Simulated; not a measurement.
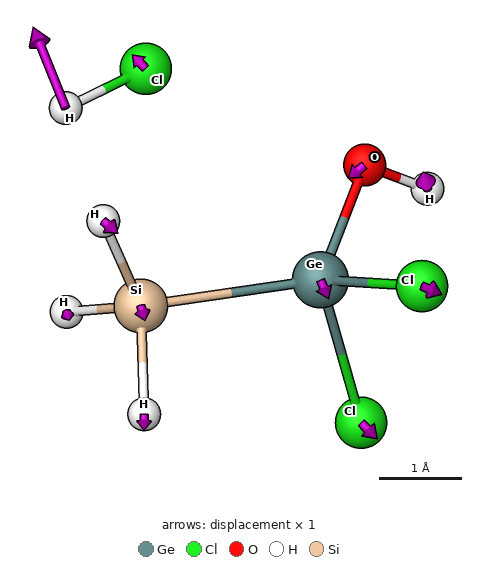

A relaxation of GeSiH5OCl3. The starting structure is drawn; purple arrows show the displacements, at their true length. The two geometries are superimposed by the best rigid fit.

A ball-and-stick model, seen at a tilt.

The run was meant to prepare an end point of a later path (reaction) calculation, from a guessed geometry; whether the relaxed structure still is that end point isn't judged here.

Computed with an electronic-structure code, RKS PBE/def2-SVP. (no spin polarisation; force threshold 0.03 eV/Å; at most 50 steps)

Atoms of which element are displaced furthest, and by how much?

Hydrogen: up to 1.17 Å, against 0.30 Å for chlorine.

What did the optimiser do to the structure, and how much energy did it gain?

Over 9 accepted moves (11 points after the start) the energy falls by 0.235 eV. Largest force component: 0.71 eV/Å at the start, 0.024 eV/Å at the end. The line search rejected the trial steps at points 7, 9 of the run, counted from 0. The forces were under the threshold at step 6 (counted from 0), but the run went on from there. The largest move after the best rigid fit is that of an H atom, 1.17 Å. By element the largest moves are H 1.17 Å, Cl 0.30 Å, O 0.27 Å, Ge 0.27 Å, Si 0.21 Å. Some distances before and after: Cl–Ge 3.426 → 3.926 Å, Cl–Si 3.221 → 3.591 Å, Ge–Si 2.335 → 2.393 Å, Cl–H 1.334 → 1.299 Å. Among the angles between lasting bonds that change: O–Ge–Si 123.9° → 112.6°, Cl–Ge–Si 106.4° → 111.0°, Cl–Ge–Si 106.0° → 110.4°. Among other motions, groups turn about Ge–O by about 30°.

Run time: the PBE/def2-SVP relaxation behind this (11 atoms in its input) took 27 s of wall time on 4 threads of Arm Neoverse V1, with a peak memory of 0.23 GiB. Launch command: `dft run input.yaml --threads 4 --pin off --max-ram 5120MiB --backend cpu --events-out ev --progress --plain --runs-dir out`. The host was shared, so the time is rough. The program was a development build.
